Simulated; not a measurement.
## Decaying states in the gap of Cd3PI2Cl

Aim: relax a made-up compound, Cd3PI2Cl, and see how good a tunnel barrier it would be. It is built by putting Cl for part of the I in the Cd3PI3 structure of space group Pm, with the volume rescaled by atomic radii. The parent structure comes from the Materials Project.

Main program and level: unnamed code; PBEsol DFT, plane waves, PAW files, in the first sound run; inputs show where later runs differ.

The structure was built from a prototype and need not be the compound's stable phase.

### Step 1. The starting structure

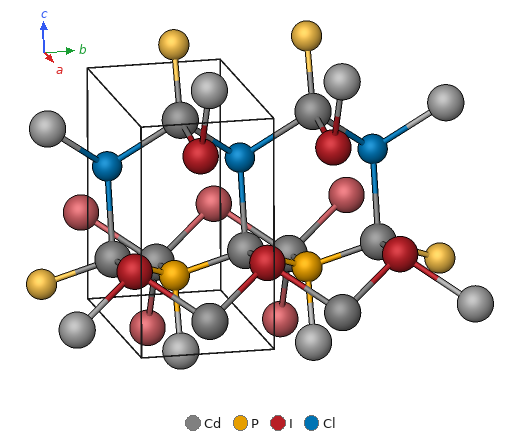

Start, viewed slightly off an axis; cadmium grey, phosphorus orange, iodine red, chlorine blue. 1×2×1 cells are drawn. Some periodic images of atoms are drawn too.

### Step 2. Cell and atoms at rest

The substituted atoms don't fit the parent's cell, so cell and atoms relax together. A small smearing keeps the run stable in case the gap closes on the way.

File input.yaml:

```yaml
crystal:
  lattice:
    - [7.2108803961, 0.0, 0.0]
    - [0.0, 4.3644175819, 0.0]
    - [-0.0674724042, 0.0, 7.6371759719]
  atoms:
    - { symbol: Cd, position: [0.46971279, 0.0, 0.29189854] }
    - { symbol: Cd, position: [0.49397173, 0.5, 0.88147957] }
    - { symbol: Cd, position: [0.03910471, 0.5, 0.14969786] }
    - { symbol: P, position: [0.37586497, 0.5, 0.17823211] }
    - { symbol: I, position: [0.87538871, 0.0, 0.34198192] }
    - { symbol: I, position: [0.87257352, 0.5, 0.82257395] }
    - { symbol: Cl, position: [0.36538657, 0.0, 0.66747104] }
kpoints:
  mp_grid: { grid: [4, 6, 4] }
scf:
  occupations: { method: gaussian, width: 0.03 }
hamiltonian:
  xc: pbesol
output:
  forces: true
  stress: true
relax:
  f_tol: 0.02
  max_steps: 60
  cell: {}
```

On the command line:

```sh
dft run input.yaml --threads 2 --pin off --max-ram 4096MiB --backend cpu --events-out ev --progress --plain --runs-dir out
```

Numbers of over 12 decimals in the logs are rounded to 6 here.

Output:

```text
Engine: dft, aarch64-unknown-linux-gnu
Pseudopotentials: kind: paw
Pseudopotential: Cd, paw, valence charge 20, recommended cutoff 420 eV (normal), Cd.paw
Pseudopotential: P, paw, valence charge 5, recommended cutoff 420 eV (normal), P.paw
Pseudopotential: I, paw, valence charge 17, recommended cutoff 420 eV (normal), I.paw
Pseudopotential: Cl, paw, valence charge 7, recommended cutoff 420 eV (normal), Cl.paw
Functional definition: PBEsol
  exchange = pbesol_x
  correlation = pbesol_c
Crystal: 7 atoms, lattice volume = 240.352 Å³
Basis set: ecut = 420 eV, 4675 PW (Γ), exchange–correlation on 100×60×108 points (8 copies of the dense FFT grid, shifted against one another)
Bands: 64, of which v1, the nominal top of the filled ones, is band 53 counted from 1 (52 counted from 0)
Symmetry: 2 space group operations
Space group: Pm (ITA 6), of the structure as read, at distance tolerance 6.2e-5 Å
k-points: 40 of 96 (time reversal used)
Non-local potential: Cd, projectors of the file, l = 0: 3, l = 1: 2, l = 2: 2, l = 3: 1
Non-local potential: P, projectors of the file, l = 0: 2, l = 1: 2, l = 2: 2
Non-local potential: I, projectors of the file, l = 0: 2, l = 1: 2, l = 2: 2, l = 3: 2
Non-local potential: Cl, projectors of the file, l = 0: 2, l = 1: 2, l = 2: 2
PAW form: soft (Blöchl's): semilocal exchange-correlation on the pseudo side does not see the compensation charge
PAW frozen core: Cd, regenerated for the run's functional, and the local potential with it (the file was generated under x = pbe(κ = 0.804, μ = 0.219515), c = pbe(β = 0.066725))
PAW frozen core: P, regenerated for the run's functional, and the local potential with it (the file was generated under x = pbe(κ = 0.804, μ = 0.219515), c = pbe(β = 0.066725))
PAW frozen core: I, regenerated for the run's functional, and the local potential with it (the file was generated under x = pbe(κ = 0.804, μ = 0.219515), c = pbe(β = 0.066725))
PAW frozen core: Cl, regenerated for the run's functional, and the local potential with it (the file was generated under x = pbe(κ = 0.804, μ = 0.219515), c = pbe(β = 0.066725))
PAW one-centre angular grid: Cd, 590 points (default); XC on 64 Gauss nodes
PAW one-centre angular grid: P, 110 points (default); XC on 64 Gauss nodes
PAW one-centre angular grid: I, 590 points (default); XC on 64 Gauss nodes
PAW one-centre angular grid: Cl, 110 points (default); XC on 64 Gauss nodes
Initial density: superposition of atomic densities (neutral atoms: chi_scale 0, normalization atom), corrected by the library's trained network
Initial wavefunctions: pseudopotential atomic-orbital guess
Functional: x = pbesol(κ = 0.804, μ = 0.123457), c = pbesol(β = 0.046)
SCF iter   1: F=—  HF=-41220.709041 eV  |F-HF|=—  |Δ(HF+E_count)|=         —  Δρ=4.25e-3  dr2=5.68e-2  ethr=1.77e-3  ⟨swp⟩=8.1  Hψ=11350  notcnv=0  defer=15
preconditioner: auto → Resta (q_TF=auto, 2.380 Å⁻¹)  ε∞=3.9  [insulator: Δε(μ)=1.248 eV  Ē_g=11.111 eV  σ=0.030 eV  W_gap=1.00  n_scr=54 (ndim 8)  ℏωp=18.9 eV  f_vac=0.205  D(μ)=0.00/eV (n_scr^D=0)  ε∞_Penn≈3.9]
SCF iter   2: F=—  HF=-41220.693564 eV  |F-HF|=—  |Δ(HF+E_count)|=   1.55e-2  Δρ=1.44e-3  dr2=7.75e-3  ethr=5.36e-5  ⟨swp⟩=2.3  Hψ=4354  notcnv=0  defer=231
SCF iter   3: F=—  HF=-41220.692088 eV  |F-HF|=—  |Δ(HF+E_count)|=   1.48e-3  Δρ=4.72e-4  dr2=6.28e-4  ethr=7.32e-6  ⟨swp⟩=2.0  Hψ=3600  notcnv=0  defer=231
SCF iter   4: F=—  HF=-41220.692228 eV  |F-HF|=—  |Δ(HF+E_count)|=   1.40e-4  Δρ=1.77e-4  dr2=1.02e-4  ethr=5.92e-7  ⟨swp⟩=2.0  Hψ=3343  notcnv=0  defer=231
SCF iter   5: F=—  HF=-41220.692311 eV  |F-HF|=—  |Δ(HF+E_count)|=   8.26e-5  Δρ=5.07e-5  dr2=9.49e-6  ethr=9.62e-8  ⟨swp⟩=2.0  Hψ=3565  notcnv=0  defer=231
SCF iter   6: F=—  HF=-41220.692265 eV  |F-HF|=—  |Δ(HF+E_count)|=   4.59e-5  Δρ=1.66e-5  dr2=8.41e-7  ethr=8.95e-9  ⟨swp⟩=2.0  Hψ=3530  notcnv=0  defer=231
SCF iter   7: F=—  HF=-41220.692266 eV  |F-HF|=—  |Δ(HF+E_count)|=   1.74e-6  Δρ=6.86e-6  dr2=1.19e-7  ethr=9.43e-11  ⟨swp⟩=5.3  Hψ=9282  notcnv=0
SCF iter   8: F=-41220.692267 eV  HF=-41220.692267 eV  |F-HF|=2.25e-8  |Δ(HF+E_count)|=   1.46e-7  Δρ=2.65e-6  dr2=1.85e-8  ethr=9.43e-11  ⟨swp⟩=5.0  Hψ=8476  notcnv=0
SCF 1 converged in 8 iterations: F = -41220.692267 eV  dr2 = 1.85e-8
  greatest PAW one-centre occupation: 1.000 electrons in one spin orbital (limit 2), on the Cd atom at site 0 (counted from 0), in its partial waves of l = 0
relax step   1: F+E_penalty+E_count = -41220.69226655 eV  Δ(F+E_penalty+E_count) = +0.000e0 eV  max|allowed force component| = 7.367e-1 eV/Å  Δτ_max = 0.0000 Å  P = -0.519 GPa  Ω = 240.352 Å³  (8 SCF iters, dr2 threshold 1.00e-7 eV, accepted)
Crystal: 7 atoms, lattice volume = 233.748 Å³
Basis set: ecut = 420 eV, 4551 PW (Γ), exchange–correlation on 100×60×108 points (8 copies of the dense FFT grid, shifted against one another)
Initial density: handed on by an earlier stage of this run
Initial wavefunctions: those handed on with the density
iter 1 solved again at ethr=2.99e-4 eV; its pass at ethr=3.10e-3 eV (dr2=3.17e-1 eV) is discarded
SCF iter   1: F=—  HF=-41221.004245 eV  |F-HF|=—  |Δ(HF+E_count)|=         —  Δρ=9.96e-3  dr2=3.26e-1  ethr=2.99e-4  ⟨swp⟩=2.2  Hψ=12033  notcnv=0
preconditioner: auto → Resta (q_TF=auto, 2.391 Å⁻¹)  ε∞=3.9  [insulator: Δε(μ)=1.244 eV  Ē_g=11.231 eV  σ=0.030 eV  W_gap=1.00  n_scr=50 (ndim 8)  ℏωp=19.1 eV  f_vac=0.182  D(μ)=0.00/eV (n_scr^D=0)  ε∞_Penn≈3.9]
SCF iter   2: F=—  HF=-41220.913687 eV  |F-HF|=—  |Δ(HF+E_count)|=   9.06e-2  Δρ=3.63e-3  dr2=3.23e-2  ethr=2.99e-4  ⟨swp⟩=3.1  Hψ=4998  notcnv=0
SCF iter   3: F=—  HF=-41220.905331 eV  |F-HF|=—  |Δ(HF+E_count)|=   8.36e-3  Δρ=1.20e-3  dr2=2.98e-3  ethr=3.05e-5  ⟨swp⟩=2.3  Hψ=4631  notcnv=0  defer=222
SCF iter   4: F=—  HF=-41220.905317 eV  |F-HF|=—  |Δ(HF+E_count)|=   1.34e-5  Δρ=3.52e-4  dr2=3.41e-4  ethr=2.82e-6  ⟨swp⟩=2.0  Hψ=3778  notcnv=0  defer=222
SCF iter   5: F=—  HF=-41220.905279 eV  |F-HF|=—  |Δ(HF+E_count)|=   3.83e-5  Δρ=1.19e-4  dr2=4.34e-5  ethr=3.21e-7  ⟨swp⟩=2.0  Hψ=4330  notcnv=0  defer=222
SCF iter   6: F=—  HF=-41220.905303 eV  |F-HF|=—  |Δ(HF+E_count)|=   2.41e-5  Δρ=5.28e-5  dr2=7.38e-6  ethr=4.09e-8  ⟨swp⟩=2.0  Hψ=4338  notcnv=0  defer=222
SCF iter   7: F=-41220.905311 eV  HF=-41220.905310 eV  |F-HF|=7.21e-7  |Δ(HF+E_count)|=   6.53e-6  Δρ=1.15e-5  dr2=5.31e-7  ethr=6.60e-10  ⟨swp⟩=4.0  Hψ=10636  notcnv=0
SCF 2 converged in 7 iterations: F = -41220.905311 eV  dr2 = 5.31e-7
[...]
[... from here on, the SCF cycles and remarks between the steps are left out ...]
relax step   4: F+E_penalty+E_count = -41220.95134096 eV  Δ(F+E_penalty+E_count) = -5.865e-3 eV  max|allowed force component| = 5.848e-2 eV/Å  Δτ_max = 0.0460 Å  P = +0.054 GPa  Ω = 230.874 Å³  energy of the carried Pulay correction = +1.337e-3 eV  (6 SCF iters, dr2 threshold 7.00e-7 eV, accepted)
relax step   5: F+E_penalty+E_count = -41220.95404560 eV  Δ(F+E_penalty+E_count) = -2.705e-3 eV  max|allowed force component| = 4.727e-2 eV/Å  Δτ_max = 0.0368 Å  P = +0.009 GPa  Ω = 231.561 Å³  energy of the carried Pulay correction = +1.238e-3 eV  (7 SCF iters, dr2 threshold 2.14e-7 eV, accepted)
relax step   6: F+E_penalty+E_count = -41220.95608273 eV  Δ(F+E_penalty+E_count) = -2.037e-3 eV  max|allowed force component| = 5.017e-2 eV/Å  Δτ_max = 0.0437 Å  P = +0.045 GPa  Ω = 231.184 Å³  energy of the carried Pulay correction = +1.292e-3 eV  (7 SCF iters, dr2 threshold 1.40e-7 eV, accepted)
relax step   7: F+E_penalty+E_count = -41220.95751963 eV  Δ(F+E_penalty+E_count) = -1.437e-3 eV  max|allowed force component| = 2.817e-2 eV/Å  Δτ_max = 0.0534 Å  P = +0.002 GPa  Ω = 231.390 Å³  energy of the carried Pulay correction = +1.263e-3 eV  (7 SCF iters, dr2 threshold 1.57e-7 eV, accepted)
relax step   8: F+E_penalty+E_count = -41220.95775093 eV  Δ(F+E_penalty+E_count) = -2.313e-4 eV  max|allowed force component| = 1.409e-2 eV/Å  Δτ_max = 0.0234 Å  P = -0.023 GPa  Ω = 231.483 Å³  energy of the carried Pulay correction = +1.250e-3 eV  (7 SCF iters, dr2 threshold 4.96e-8 eV, accepted)
relax step   9: F+E_penalty+E_count = -41220.95797076 eV  Δ(F+E_penalty+E_count) = -2.198e-4 eV  max|allowed force component| = 7.836e-3 eV/Å  Δτ_max = 0.0065 Å  P = -0.004 GPa  Ω = 231.537 Å³  energy of the carried Pulay correction = +1.242e-3 eV  (6 SCF iters, dr2 threshold 1.77e-8 eV, accepted)
relax step  10: F+E_penalty+E_count = -41220.95814785 eV  Δ(F+E_penalty+E_count) = -1.771e-4 eV  max|allowed force component| = 6.426e-3 eV/Å  Δτ_max = 0.0047 Å  P = -0.002 GPa  Ω = 231.401 Å³  energy of the carried Pulay correction = +1.261e-3 eV  (8 SCF iters, accepted)
relax step  11: F+E_penalty+E_count = -41220.95831856 eV  Δ(F+E_penalty+E_count) = -1.707e-4 eV  max|allowed force component| = 7.679e-3 eV/Å  Δτ_max = 0.0127 Å  P = +0.009 GPa  Ω = 231.290 Å³  energy of the carried Pulay correction = +1.277e-3 eV  (9 SCF iters, accepted)
relax step  12: F+E_penalty+E_count = -41220.95837345 eV  Δ(F+E_penalty+E_count) = -5.489e-5 eV  max|allowed force component| = 9.047e-3 eV/Å  Δτ_max = 0.0103 Å  P = +0.007 GPa  Ω = 231.160 Å³  energy of the carried Pulay correction = +1.296e-3 eV  (9 SCF iters, accepted)
Basis set: ecut = 420 eV, 4497 PW (Γ), exchange–correlation on 100×60×100 points (8 copies of the dense FFT grid, shifted against one another)
Initial wavefunctions: pseudopotential atomic-orbital guess (no wavefunctions were taken with the density)
iter 1 solved again at ethr=6.83e-7 eV; its pass at ethr=3.10e-3 eV (dr2=7.24e-4 eV) is discarded
SCF iter   1: F=—  HF=-41220.954871 eV  |F-HF|=—  |Δ(HF+E_count)|=         —  Δρ=2.15e-4  dr2=4.46e-6  ethr=6.83e-7  ⟨swp⟩=3.9  Hψ=17811  notcnv=0
preconditioner: auto → Resta (q_TF=auto, 2.396 Å⁻¹)  ε∞=3.9  [insulator: Δε(μ)=1.149 eV  Ē_g=11.272 eV  σ=0.030 eV  W_gap=1.00  n_scr=50 (ndim 8)  ℏωp=19.2 eV  f_vac=0.183  D(μ)=0.00/eV (n_scr^D=0)  ε∞_Penn≈3.9]
SCF iter   2: F=—  HF=-41220.956564 eV  |F-HF|=—  |Δ(HF+E_count)|=   1.69e-3  Δρ=1.08e-4  dr2=1.05e-6  ethr=4.20e-9  ⟨swp⟩=2.5  Hψ=3839  notcnv=0
SCF iter   3: F=—  HF=-41220.957137 eV  |F-HF|=—  |Δ(HF+E_count)|=   5.72e-4  Δρ=1.80e-5  dr2=4.80e-8  ethr=9.87e-10  ⟨swp⟩=2.0  Hψ=3801  notcnv=0
SCF iter   4: F=—  HF=-41220.957152 eV  |F-HF|=—  |Δ(HF+E_count)|=   1.54e-5  Δρ=1.10e-6  dr2=4.61e-9  ethr=4.53e-11  ⟨swp⟩=2.5  Hψ=4663  notcnv=0
SCF iter   5: F=—  HF=-41220.957152 eV  |F-HF|=—  |Δ(HF+E_count)|=   1.23e-8  Δρ=5.55e-7  dr2=1.60e-9  ethr=4.35e-12  ⟨swp⟩=2.2  Hψ=3747  notcnv=0
SCF iter   6: F=—  HF=-41220.957152 eV  |F-HF|=—  |Δ(HF+E_count)|=   1.71e-9  Δρ=2.25e-7  dr2=3.33e-10  ethr=1.50e-12  ⟨swp⟩=2.0  Hψ=3800  notcnv=0
SCF iter   7: F=-41220.957152 eV  HF=-41220.957152 eV  |F-HF|=1.46e-11  |Δ(HF+E_count)|=  5.97e-10  Δρ=7.18e-8  dr2=2.11e-11  ethr=1.00e-12  ⟨swp⟩=5.2  Hψ=8687  notcnv=0
SCF 13 converged in 7 iterations: F = -41220.957152 eV  dr2 = 2.11e-11
relax step  13: F+E_penalty+E_count = -41220.95715221 eV  Δ(F+E_penalty+E_count) = +1.221e-3 eV  max|allowed force component| = 8.997e-3 eV/Å  Δτ_max = 0.0000 Å  P = +0.006 GPa  Ω = 231.160 Å³  stress off target by 2.02e-2 GPa  SCF on the basis re-selected at this cell (its energy is not comparable with the rows above)  (7 SCF iters)
basis re-selected at this cell: Δ(F+E_penalty+E_count) = +1.221e-3 eV, ΔP = -0.001 GPa vs the last step (what re-selecting the basis moved, of the pressure what is left beyond the Pulay correction that the steps carried, after the strain that the cell walked since its last selection, with what the two solves' SCF thresholds leave and, on support functions, any second-order correction that the steps lacked; it is no measure of the basis error at this ecutwfc). The dense FFT grid was sized anew with the basis: this SCF ran on 50×30×50 points, the steps before it on 50×30×54, so part of this shift can come from that change (see relax.cell in the input reference). [rest of the remark cut]
SCF converged after 7 iterations
Free energy (F): -41220.957152 eV
Harris-Foulkes:  -41220.957152 eV  (|F-HF|=1.46e-11)
Internal energy: -41220.957152 eV  (E = F + TS)
E sigma→0 (E₀):  -41220.957152 eV
Fermi energy:    6.159825 eV
--- Per-component energies (eV) ---
  E_band       = -2426.006175
  E_kinetic    = 2121.921234
  E_local      = -17460.983001  (includes V_loc(G=0)·N_el)
  E_nonlocal   = -5.016834
  E_hartree    = 8237.410254
  E_xc         = -945.105731
  E_vxc        = -1098.530910  (∫ρ·V_xc dr)
  E_paw        = -22710.748858  (= ΣΔE_a)
  E_vpaw       = -2458.217673  (= ΣTr[D̂ρ^β])
  E_aug_tail   = 0.000161  (compensation charges beyond the density's cutoff)
  E_ewald      = -10460.409070
  E_core_change = 1.974691  (= ΣΔE_core)
  E_smearing   = -0.000000  (= −TS)
  E_closure    = 0.000000  (closes the sum)
  Σ components = -41220.957152   (vs F -41220.957152, Δ=0.00e0)
--- Forces (eV/Å), atoms counted from 1 ---
  atom   1  Cd    -0.00258650    -0.00000000     0.00016609
  atom   2  Cd    -0.00042481    -0.00000000    -0.00063210
  atom   3  Cd    -0.00302652    -0.00000000    -0.00270671
  atom   4  P      0.00319870     0.00000000    -0.00212464
  atom   5  I      0.00049352     0.00000000    -0.00506566
  atom   6  I      0.00327314     0.00000000     0.00899660
  atom   7  Cl    -0.00092826     0.00000000     0.00136666
  max |Σ_I F_I| component: 7.30e-7 eV/Å
--- Stress (GPa, compression-positive) ---
        0.018971       0.000000      -0.005827
        0.000000       0.008065       0.000000
       -0.005827       0.000000      -0.008222
  P = ⅓ Tr σ = 0.0063 GPa (0.063 kbar)
--- Relaxed structure (12 steps of the walk, 12 accepted, 1 SCFs on fresh bases) ---
  F+E_penalty+E_count = -41220.95715221 eV   max|allowed force component| = 8.997e-3 eV/Å   (the final SCF, on the basis selected at the relaxed cell)
  cell:  # Å, volume = 231.1597 Å³
    - [7.328026, 0.0, 0.082327]
    - [0.0, 4.366384, 0.0]
    - [0.018625, 0.0, 7.224634]
  atoms:
    - { symbol: Cd, position: [0.448306, 0.0, 0.321715] }
    - { symbol: Cd, position: [0.507814, 0.5, 0.881144] }
    - { symbol: Cd, position: [0.030595, 0.5, 0.135599] }
    - { symbol: P, position: [0.361912, 0.5, 0.189554] }
    - { symbol: I, position: [0.855243, 0.0, 0.330318] }
    - { symbol: I, position: [0.876296, 0.5, 0.786106] }
    - { symbol: Cl, position: [0.411837, 0.0, 0.688899] }
```

Run time: 4.2 min. Hardware: 2 threads of Arm Neoverse V2, shared host; peak memory 0.77 GiB; 8.3 min of CPU time.

The steps of the relaxation:

| step | energy less that of the first step (eV) | largest force component (eV/Å) | pressure (GPa) | volume (Å³) |
| --- | --- | --- | --- | --- |
| 1 | 0.0000 | 0.7367 | -0.52 | 240.35 |
| 2 | -0.2130 | 0.2360 | -0.49 | 233.75 |
| 3 | -0.2532 | 0.1106 | 0.13 | 229.31 |
| 4 | -0.2591 | 0.0585 | 0.05 | 230.87 |
| 5 | -0.2618 | 0.0473 | 0.01 | 231.56 |
| 6 | -0.2638 | 0.0502 | 0.05 | 231.18 |
| 7 | -0.2653 | 0.0282 | 0.00 | 231.39 |
| 8 | -0.2655 | 0.0141 | -0.02 | 231.48 |
| 9 | -0.2657 | 0.0078 | 0.00 | 231.54 |
| 10 | -0.2659 | 0.0064 | 0.00 | 231.40 |
| 11 | -0.2661 | 0.0077 | 0.01 | 231.29 |
| 12 | -0.2661 | 0.0090 | 0.01 | 231.16 |
| 13* | -0.2649 | 0.0090 | 0.01 | 231.16 |

Relaxation steps marked * repeat the geometry before them on a plane-wave basis chosen anew for their cell, so energy and pressure can jump there.

The run keeps the 2 symmetry operations that it works with, so distortions that break them were not tested.

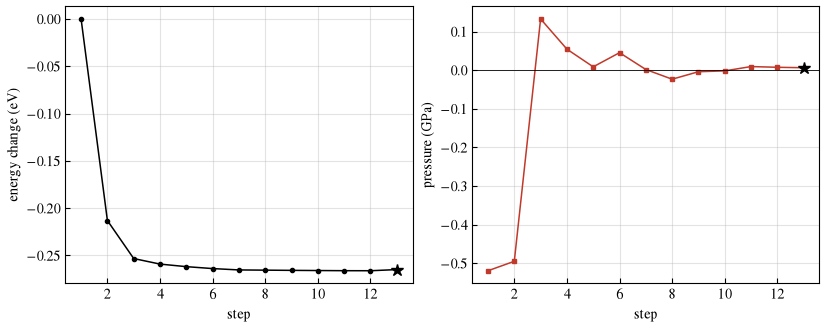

Energy and pressure along the relaxation. Stars mark steps on a basis chosen anew.

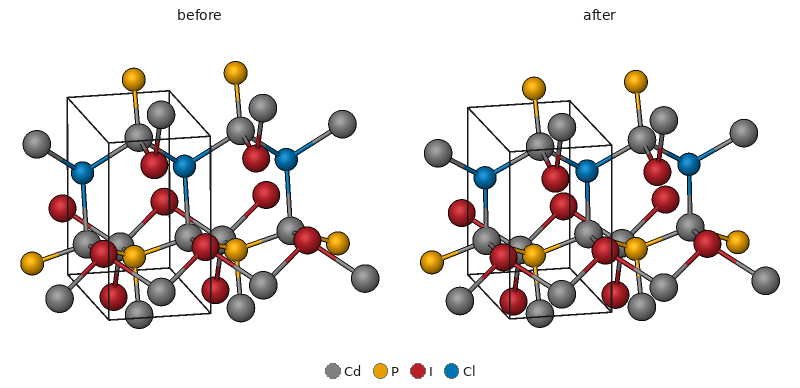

Before and after, at one scale.

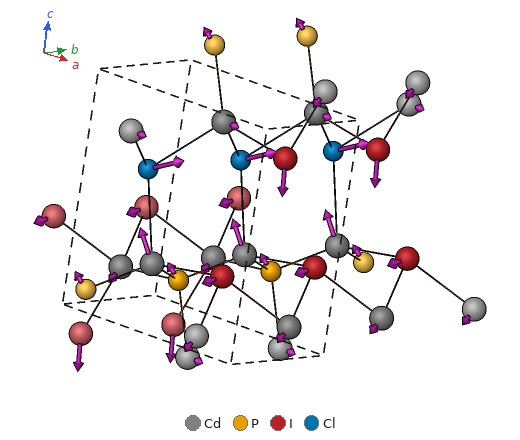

Displacements in the relaxation, exaggerated, measured against the changing cell; the longest in the cell stands for 0.38 Å. 1×2×1 cells are drawn. Some periodic images of atoms are drawn too.

| cell as run | before | after | change |
| --- | --- | --- | --- |
| a (Å) | 7.211 | 7.328 | +1.6 % |
| b (Å) | 4.364 | 4.366 | +0.0 % |
| c (Å) | 7.637 | 7.225 | -5.4 % |
| β (°) | 90.51 | 89.21 | -1.4 % |
| volume (Å³/atom) | 34.34 | 33.02 | -3.8 % |

The atoms that moved most (Å, as changes of fractional coordinates times the final cell):

| atom | dx | dy | dz | length |
| --- | --- | --- | --- | --- |
| Cl7 | 0.341 | 0.000 | 0.159 | 0.376 |
| Cd1 | -0.156 | 0.000 | 0.214 | 0.265 |
| I6 | 0.027 | 0.000 | -0.263 | 0.265 |
| I5 | -0.148 | 0.000 | -0.086 | 0.171 |
| P4 | -0.102 | 0.000 | 0.081 | 0.130 |
| Cd3 | -0.063 | 0.000 | -0.103 | 0.120 |
| Cd2 | 0.101 | 0.000 | -0.001 | 0.101 |

Final coordinates:

```cif
data_structure
_symmetry_space_group_name_H-M 'P 1'
_symmetry_Int_Tables_number 1
_cell_length_a 7.3285
_cell_length_b 4.3664
_cell_length_c 7.2247
_cell_angle_alpha 90.000
_cell_angle_beta 89.209
_cell_angle_gamma 90.000
_cell_volume 231.16
loop_
_atom_site_label
_atom_site_type_symbol
_atom_site_fract_x
_atom_site_fract_y
_atom_site_fract_z
_atom_site_occupancy
Cd1 Cd 0.44831 0.00000 0.32172 1
Cd2 Cd 0.50781 0.50000 0.88114 1
Cd3 Cd 0.03060 0.50000 0.13560 1
P4 P 0.36191 0.50000 0.18955 1
I5 I 0.85524 0.00000 0.33032 1
I6 I 0.87630 0.50000 0.78611 1
Cl7 Cl 0.41184 0.00000 0.68890 1
```

This step gave:

```yaml
free_energy: -41220.9572 eV
fermi_energy: 6.160 eV
pressure: 0.006271 GPa
```

The largest force component on a free atom ends at 0.0090 eV/Å.

(Part 1 of 3 ends here.)

[Logs are printed without paths, hosts, clocks, repeated set-up lines and the standing remarks that a program may print on its own settings, such as how far it seeks lower states.]

[Hosts, paths, dates, database ids (printed as entryN), source tags and the programs' standing remarks are cut or masked in the printed files.]
